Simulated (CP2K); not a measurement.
# Core excitations of ethylene sulfite

Where do the core excitations of ethylene sulfite lie (S L₂,₃ edge), and which settings decide that?

Program: CP2K 2026.2. Level of theory: linear-response TDDFT with core-valence separation, all-electron GAPW. Results are calculated unless marked as measured.

### 1. Set-up

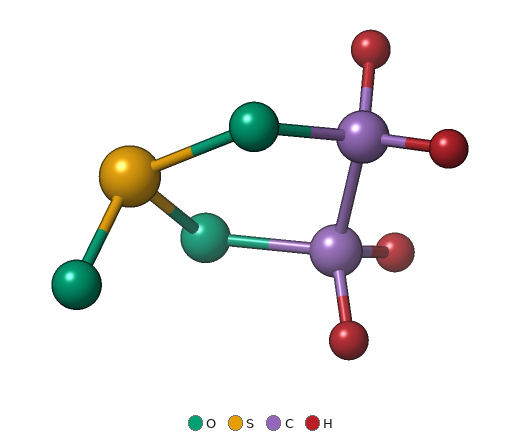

The cell as given, from a free direction (oxygen teal, sulfur orange, carbon purple, hydrogen red).

Bond lengths: O1–S2 1.498 Å, S2–O3 1.619 Å, O3–C4 1.423 Å, C4–C5 1.507 Å, S2–O6 1.618 Å, C5–O6 1.423 Å, C4–H7 1.096 Å, C4–H8 1.093 Å, C5–H9 1.096 Å, C5–H10 1.093 Å. Angles: O1–S2–O3 106.6°, O1–S2–O6 106.8°, O3–S2–O6 96.5°, S2–O3–C4 109.5°, O3–C4–C5 104.4°, O3–C4–H7 108.5°, O3–C4–H8 110.4°, C5–C4–H7 111.8°, C5–C4–H8 112.4°, H7–C4–H8 109.1°, C4–C5–O6 104.0°, C4–C5–H9 112.0°, C4–C5–H10 112.4°, O6–C5–H9 108.7°.

### 2. Geometry

The start structure is a rough guess, built from the bonding pattern.

The input, run.inp:

```
&GLOBAL
  PROJECT mol
  RUN_TYPE GEO_OPT
  PRINT_LEVEL LOW
  PREFERRED_DIAG_LIBRARY SCALAPACK
&END GLOBAL
&MOTION
  &GEO_OPT
    OPTIMIZER BFGS
    MAX_ITER 60
    MAX_FORCE 6.0E-4
    MAX_DR 6.0E-3
    RMS_DR 3.0E-3
  &END GEO_OPT
&END MOTION
&FORCE_EVAL
  &DFT
    BASIS_SET_FILE_NAME BASIS_MOLOPT_UZH
    POTENTIAL_FILE_NAME POTENTIAL_UZH
    CHARGE 0
    &MGRID
      CUTOFF 320
      REL_CUTOFF 40
    &END MGRID
    &SCF
      EPS_SCF 1.0E-6
      MAX_SCF 60
    &END SCF
    &XC
      &XC_FUNCTIONAL PBE
      &END XC_FUNCTIONAL
    &END XC
  &END DFT
  &SUBSYS
    &CELL
      ABC 12 12 12
      PERIODIC XYZ
    &END CELL
    &TOPOLOGY
      &CENTER_COORDINATES
      &END CENTER_COORDINATES
    &END TOPOLOGY
    &COORD
      O     2.650500    0.145600   -0.284800
      S     1.441200   -0.532800   -0.851500
      O     0.639100   -1.172000    0.400600
      C    -0.673300   -0.624900    0.453600
      C    -0.518300    0.776600   -0.079400
      O     0.365500    0.629200   -1.184800
      H    -1.328700   -1.231900   -0.181500
      H    -1.052300   -0.641400    1.479000
      H    -0.054600    1.445700    0.654700
      H    -1.469200    1.206000   -0.405900
    &END COORD
    &KIND O
      BASIS_SET TZV2P-MOLOPT-PBE-GTH-q6
      POTENTIAL GTH-PBE-q6
    &END KIND
    &KIND S
      BASIS_SET TZV2P-MOLOPT-PBE-GTH-q6
      POTENTIAL GTH-PBE-q6
    &END KIND
    &KIND C
      BASIS_SET TZV2P-MOLOPT-PBE-GTH-q4
      POTENTIAL GTH-PBE-q4
    &END KIND
    &KIND H
      BASIS_SET TZV2P-MOLOPT-PBE-GTH-q1
      POTENTIAL GTH-PBE-q1
    &END KIND
  &END SUBSYS
&END FORCE_EVAL
```

Command:

```console
OMP_NUM_THREADS=2 cp2k.psmp -i run.inp -o run.out
```

Numbers of over 12 decimals in the logs are rounded to 6 here.

Log:

```text
 [... set-up and first SCF ...]
    17 DIIS/Diag.  0.13E-05    1.5     0.00000057       -72.0042949938 -8.67E-13
  *** SCF run converged in    17 steps ***
  Electronic density on regular grids:        -35.9999999957        0.0000000043
  Core density on regular grids:               35.9999999980       -0.0000000020
  Total charge density on r-space grids:        0.0000000023
  Total charge density g-space grids:           0.0000000023
  Overlap energy of the core charge distribution:               1.23172e-06
[...]
Total charge density on r-space grids:        0.0000001026
  Total charge density g-space grids:           0.0000001026
  Overlap energy of the core charge distribution:               1.25291e-06
  Self energy of the core charge distribution:               -181.086584
  Core Hamiltonian energy:                                     51.371943
  Hartree energy:                                              75.431039
  Exchange-correlation energy:                                -17.730700
  Total energy:                                               -72.014300
 ENERGY| Total FORCE_EVAL ( QS ) energy [hartree]            -72.014300
```

Run time: 13 min. Hardware: 2 threads of Arm Neoverse V1, shared host; peak memory 1 GiB; 22 min of CPU time.

The optimisation converged. Bond lengths (Å): O1–S2 1.458, S2–O3 1.674, S2–O6 1.664, O3–C4 1.456, C4–C5 1.523, C5–O6 1.459, C–H 1.095 to 1.099.

### 3. S L₂,₃ edge, PBEh(45%), aug-cc-pVDZ

One atom of each bonding pattern is excited: S2 (bonded to 3 O).

The input, run.inp:

```
&GLOBAL
  PROJECT mol
  RUN_TYPE ENERGY
  PRINT_LEVEL LOW
  PREFERRED_DIAG_LIBRARY SCALAPACK
&END GLOBAL
&FORCE_EVAL
  &DFT
    BASIS_SET_FILE_NAME EMSL_BASIS_SETS
    POTENTIAL_FILE_NAME POTENTIAL
    AUTO_BASIS RI_XAS MEDIUM
    CHARGE 0
    &MGRID
      CUTOFF 300
      REL_CUTOFF 50
      NGRIDS 5
    &END MGRID
    &QS
      METHOD GAPW
    &END QS
    &POISSON
      PERIODIC NONE
      PSOLVER WAVELET
    &END POISSON
    &SCF
      SCF_GUESS ATOMIC
      EPS_SCF 1.0E-07
      MAX_SCF 60
    &END SCF
    &RELATIVISTIC
      METHOD ZORA
      ZORA_TYPE MP
      TRANSFORMATION ATOM
    &END RELATIVISTIC
    &XC
      &XC_FUNCTIONAL
        &HYB_GGA_XC_PBEH
          _BETA 0.45
        &END HYB_GGA_XC_PBEH
      &END XC_FUNCTIONAL
      &HF
        FRACTION 0.45
        &MEMORY
          MAX_MEMORY 3600
        &END MEMORY
      &END HF
    &END XC
    &XAS_TDP
      &DONOR_STATES
        DEFINE_EXCITED BY_INDEX
        ATOM_LIST 2
        STATE_TYPES 2p
        N_SEARCH 10
        LOCALIZE
      &END DONOR_STATES
      TAMM_DANCOFF T
      N_EXCITED 16
      EXCITATIONS RCS_SINGLET
      EXCITATIONS RCS_TRIPLET
      SOC
      GRID S 150 200
      &KERNEL
        RI_REGION 3
        &XC_FUNCTIONAL
          &HYB_GGA_XC_PBEH
            _BETA 0.45
          &END HYB_GGA_XC_PBEH
        &END XC_FUNCTIONAL
        &EXACT_EXCHANGE
          FRACTION 0.45
        &END EXACT_EXCHANGE
      &END KERNEL
    &END XAS_TDP
    &LOCALIZE
    &END LOCALIZE
  &END DFT
  &SUBSYS
    &CELL
      ABC 13 13 13
      PERIODIC NONE
    &END CELL
    &TOPOLOGY
      &CENTER_COORDINATES
      &END CENTER_COORDINATES
    &END TOPOLOGY
    &COORD
      O     2.541262   -0.002134   -0.369723
      S     1.403648   -0.674344   -0.985846
      O     0.494504   -1.337434    0.253311
      C    -0.668349   -0.530255    0.593560
      C    -0.470360    0.801688   -0.118477
      O     0.226127    0.443840   -1.349163
      H    -1.565294   -1.058823    0.242420
      H    -0.697669   -0.423432    1.685114
      H     0.146645    1.501235    0.462469
      H    -1.410515    1.279660   -0.413664
    &END COORD
    &KIND O
      BASIS_SET aug-cc-pVDZ
      POTENTIAL ALL
    &END KIND
    &KIND S
      BASIS_SET aug-cc-pVDZ
      POTENTIAL ALL
    &END KIND
    &KIND C
      BASIS_SET aug-cc-pVDZ
      POTENTIAL ALL
    &END KIND
    &KIND H
      BASIS_SET aug-cc-pVDZ
      POTENTIAL ALL
    &END KIND
  &END SUBSYS
&END FORCE_EVAL
```

Log:

```text
[banner, memory and clock lines left out]
 [... set-up lines ...]
 [... banner ...]
 TOTAL NUMBERS AND MAXIMUM NUMBERS
  Total number of            - Atomic kinds:                                   4
                             - Atoms:                                         10
                             - Shell sets:                                    68
                             - Shells:                                        76
                             - Primitive Cartesian functions:                137
                             - Cartesian basis functions:                    190
                             - Spherical basis functions:                    178
  Maximum angular momentum of the orbital basis functions:                     2
 SCF PARAMETERS         Density guess:                                    ATOMIC
                        max_scf:                                              60
                        max_scf_history:                                       0
                        max_diis:                                              4
                        eps_scf:                                        1.00E-07
                        eps_scf_history:                                0.00E+00
                        eps_diis:                                       1.00E-01
                        eps_eigval:                                     1.00E-05
                        level_shift [a.u.]:                             0.000000
                        Mixing method:                           DIRECT_P_MIXING
                        No outer SCF
 Extrapolation method: initial_guess
 Number of electrons:                                                         56
 Number of occupied orbitals:                                                 28
 Number of molecular orbitals:                                                28
 Number of orbital functions:                                                178
 Number of independent orbital functions:                                    178
 SCF WAVEFUNCTION OPTIMIZATION
  Step     Update method      Time    Convergence         Total energy    Change
     1 P_Mix/Diag. 0.40E+00   17.5     0.52819748      -705.4208454836 -7.05E+02
     2 P_Mix/Diag. 0.40E+00    3.2     0.26950272      -704.5875312802  8.33E-01
     3 P_Mix/Diag. 0.40E+00    3.0     0.16379097      -704.2066776657  3.81E-01
     4 P_Mix/Diag. 0.40E+00    3.0     0.09998314      -704.0235713811  1.83E-01
     5 DIIS/Diag.  0.60E-02    2.9     0.06215356      -703.9305512801  9.30E-02
     6 DIIS/Diag.  0.43E-02    3.0     0.00076643      -703.8158932716  1.15E-01
     7 DIIS/Diag.  0.37E-02    2.9     0.00120225      -703.8159095583 -1.63E-05
     8 DIIS/Diag.  0.27E-02    2.9     0.00600565      -703.8159547404 -4.52E-05
     9 DIIS/Diag.  0.75E-03    2.9     0.00058156      -703.8160031792 -4.84E-05
    10 DIIS/Diag.  0.32E-03    3.0     0.00022042      -703.8160053348 -2.16E-06
    11 DIIS/Diag.  0.88E-04    3.0     0.00003313      -703.8160053986 -6.38E-08
    12 DIIS/Diag.  0.69E-04    3.0     0.00002221      -703.8160054016 -2.93E-09
    13 DIIS/Diag.  0.16E-04    3.0     0.00001208      -703.8160054046 -3.02E-09
    14 DIIS/Diag.  0.29E-05    3.1     0.00000187      -703.8160054049 -3.46E-10
    15 DIIS/Diag.  0.23E-05    3.0     0.00000124      -703.8160054050 -1.44E-11
    16 DIIS/Diag.  0.23E-05    3.1     0.00000081      -703.8160054050 -6.82E-12
    17 DIIS/Diag.  0.50E-06    3.2     0.00000034      -703.8160054050 -2.27E-12
    18 DIIS/Diag.  0.58E-06    3.4     0.00000018      -703.8160054050 -1.14E-13
    19 DIIS/Diag.  0.12E-06    3.2     0.00000007      -703.8160054050  0.00E+00
  *** SCF run converged in    19 steps ***
  Electronic density on regular grids:        -39.8170371286       16.1829628714
  Core density on regular grids:               56.0000000000       -0.0000000000
  Hard and soft densities (Lebedev):         -179.1327315350     -162.9497683473
  Total Rho_soft + Rho1_hard - Rho1_soft      -56.0000003163
  Total charge density (r-space):              -0.0000003163
  Total Rho_soft + Rho0_soft (g-space):        -0.0000002286
  Overlap energy of the core charge distribution:               3.7139e-06
  Self energy of the core charge distribution:               -454.541242
  Core Hamiltonian energy:                                   -262.186312
  Hartree energy:                                             135.066383
  Exchange-correlation energy:                                -12.408509
  Hartree-Fock Exchange energy:                               -27.668693
  GAPW| Exc from hard and soft atomic rho1:                   -23.320348
  GAPW| local Eh = 1 center integrals:                        -58.757288
  Total energy:                                              -703.816005
  !===========================================================================!
  !                              XAS TDP                                      !
  !    Starting TDDFPT driven X-rays absorption spectroscopy calculations     !
  !===========================================================================!
  # Create and initialize the XAS_TDP environment
 LOCALIZE| The spread relative to a set of orbitals is computed
 LOCALIZE| Orbitals to be localized: Those with index between          1 and       10
 LOCALIZE| Spread defined by the Berry phase operator
 LOCALIZE| Optimal unitary transformation generated by Jacobi algorithm
  XAS_TDP| Reference calculation: Restricted Closed-Shell Kohn-Sham
  XAS_TDP| Tamm-Dancoff Approximation (TDA): On
  XAS_TDP| Transition Dipole Representation: VELOCITY
  XAS_TDP| EPS_PGF_XAS: 1.0E-05 (= EPS_PGF_ORB)
  XAS_TDP| EPS_FILTER: 1.0E-10
  XAS_TDP| Radial Grid(s) Info: Kind,  na,  nr
                                   S, 150, 200
  XAS_TDP| RI Region's Radius:  3.00 Ang
  XAS_TDP| XC Kernel Functional(s) used for the kernel:
 [... set-up lines ...]
  XAS_TDP| Exact Exchange Kernel: Yes
  EXACT_EXCHANGE| Scale: 0.450
  EXACT_EXCHANGE| Potential : Coulomb
  EXACT_EXCHANGE| EPS_SCREENING: 1.0E-08
  XAS_TDP| Overlap matrix occupation:  1.00
  # Localizing core orbitals for better identification
    Spread Functional     sum_in -w_i ln(|z_in|^2)    sum_in w_i(1-|z_in|^2)
                          sum_in w_i(1-|z_in|^2)/n
    Initial Spread (Berry) :                 2.0248216371        2.0157420742
                                             0.2015742074
    Localization by iterative Jacobi rotation
    Localization  for spin   1 converged in   2252 iterations
    Spread Functional     sum_in -w_i ln(|z_in|^2)    sum_in w_i(1-|z_in|^2)
                          sum_in w_i(1-|z_in|^2)/n
    Total Spread (Berry) :                   1.1632622396        1.1612317633
                                             0.1161231763
  # Diagonalize localized MOs wrt the KS matrix in the subspace of each excited
    atom for better donor state identification.
  # Assign the relevant subset of the   10  lowest energy MOs to excited atoms
                    Associated    Associated        Distance to   MO spread (Ang^2)
  Spin  MO index    atom index     atom kind    MO center (Ang)   -w_i ln(|z_ij|^2)
     1         1             2             S          4.460E-06           3.551E-03
     1         7             2             S          3.898E-03           7.613E-02
     1         8             2             S          1.131E-04           6.808E-02
     1         9             2             S          9.533E-04           6.816E-02
     1        10             2             S          3.424E-03           6.796E-02
  # Integrating the xc kernel on the atomic grids ...
      Excited atom, natoms in RI_REGION:
                 2                    7
  # Computing the RI 3-center Coulomb integrals ...
  # Computing the RI 3-center Exchange integrals for batch    1(/   1) of 1 atoms of kind: S
  # Start of calculations for donor state of type 2p for atom   2 of kind S
    The following localized MO(s) have been associated with the donor state(s)
    based on the overlap with the components of a minimal STO basis:
                                             Spin   MO index     overlap(sum)
                                                1          8          1.57280
                                                1          9          1.42895
                                                1         10          1.24759
    The next best overlap for spin 1 is 0.01571 for MO with index    7
    Mulliken population analysis retricted to the associated MO(s) yields:
                                                  Spin  MO index     charge
                                                     1         8      1.000
                                                     1         9      1.001
                                                     1        10      1.000
    Calculations done:
    First singlet XAS excitation energy (eV):                166.635805
    First triplet XAS excitation energy (eV):                166.217442
    First SOC XAS excitation energy (eV):                    165.906546
  !===========================================================================!
  !     End of TDDFPT driven X-rays absorption spectroscopy calculations      !
  !===========================================================================!
 ENERGY| Total FORCE_EVAL ( QS ) energy [hartree]           -703.816005
```

The job ended after 83 s (2 threads; peak memory 1.8 GiB; 2.3 min of CPU time).

178 basis functions. The leading line of an atom is its first one with 35 % of the strongest within 2.5 eV of its lowest line over the strength cut. The first lines with a strength over 0.0003, states within 0.01 eV together:

```tsv
atom	energy (eV)	states	strength, one atom
S2 (bonded to 3 O)	166.22	2	0.0010
	166.55	1	0.0009
	167.26	1	0.0005
	167.29	1	0.0005
	167.68	1	0.0022
	167.98	1	0.0007
	168.27	1	0.0037
```

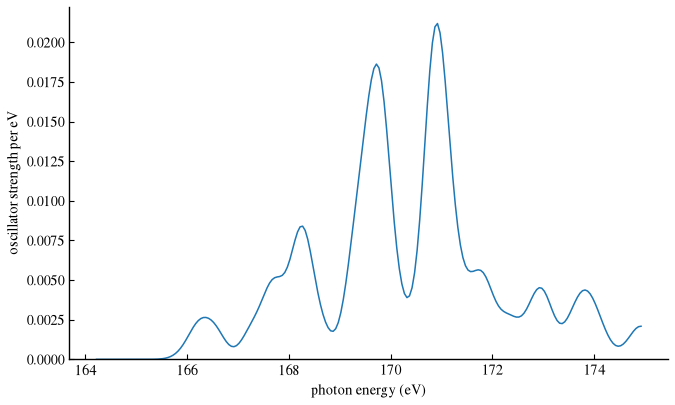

The S L₂,₃ spectrum of all atoms, Gaussian full width 0.5 eV.

### 4. GW2X correction, S L₂,₃ edge

Changed: GW2X switched on. The orbitals of the earlier run with this functional and basis are copied in, so most of the SCF is skipped.

run.inp, as its differences from that of step 3:

```diff
@@ -25,3 +25,3 @@
     &SCF
-      SCF_GUESS ATOMIC
+      SCF_GUESS RESTART
       EPS_SCF 1.0E-07
@@ -72,2 +72,4 @@
       &END KERNEL
+      &GW2X
+      &END GW2X
     &END XAS_TDP
```

Log:

```text
 [... SCF ...]
 Total energy:                                              -703.816005
 [...]
  # Start of calculations for donor state of type 2p for atom   2 of kind S
    The following localized MO(s) have been associated with the donor state(s)
    based on the overlap with the components of a minimal STO basis:
                                             Spin   MO index     overlap(sum)
                                                1          8          1.57280
                                                1          9          1.42895
                                                1         10          1.24759
    The next best overlap for spin 1 is 0.01571 for MO with index    7
    Mulliken population analysis retricted to the associated MO(s) yields:
                                                  Spin  MO index     charge
                                                     1         8      1.000
                                                     1         9      1.001
                                                     1        10      1.000
    - GW2X correction for donor MO with spin  1 and MO index    8:
                             iteration                convergence (eV)
                                     1                        9.010046
                                     2                        0.619482
                                     3                        0.010717
                                     4                        0.000001
      Final GW2X shift for this donor MO (eV):   3.567974
    - GW2X correction for donor MO with spin  1 and MO index    9:
                             iteration                convergence (eV)
[...]
Final GW2X shift for this donor MO (eV):   3.555538
    - GW2X correction for donor MO with spin  1 and MO index   10:
                             iteration                convergence (eV)
[...]
3                        0.139934
                                     4                        0.000062
      Final GW2X shift for this donor MO (eV):   3.615382
    Calculations done:
    First singlet XAS excitation energy (eV):                170.251175
    First triplet XAS excitation energy (eV):                169.785254
    First SOC XAS excitation energy (eV):                    169.483664
    Ionization potentials for XPS (GW2X + SOC):              176.911475
                                                             175.801524
                                                             175.733448
  !===========================================================================!
  !     End of TDDFPT driven X-rays absorption spectroscopy calculations      !
  !===========================================================================!
 ENERGY| Total FORCE_EVAL ( QS ) energy [hartree]           -701.904441
```

It took 30 s on 2 threads; peak memory 1.9 GiB; 50 s of CPU time.

The closing ENERGY line (-701.904 Ha) differs from the SCF total energy (-703.816 Ha); it is printed after the GW2X step and isn't used here.

The lowest line over the strength cut lies at 169.80 eV, against 166.22 eV (PBEh(45%), aug-cc-pVDZ).

Core ionisation energies at this level: S2 175.73/175.80/176.91 eV; the 2p½ level lies 1.14 eV above the 2p3/2 pair.

(Part 1 of 2 ends here.)

[Banner, clock and machine lines of the logs are left out without a mark of their own.]

[Logs are printed without paths, hosts, clocks, repeated set-up lines and the standing remarks that a program may print on its own settings, such as how far it seeks lower states.]

[Hosts, paths, dates, database ids (printed as entryN), source tags and the programs' standing remarks are cut or masked in the printed files.]
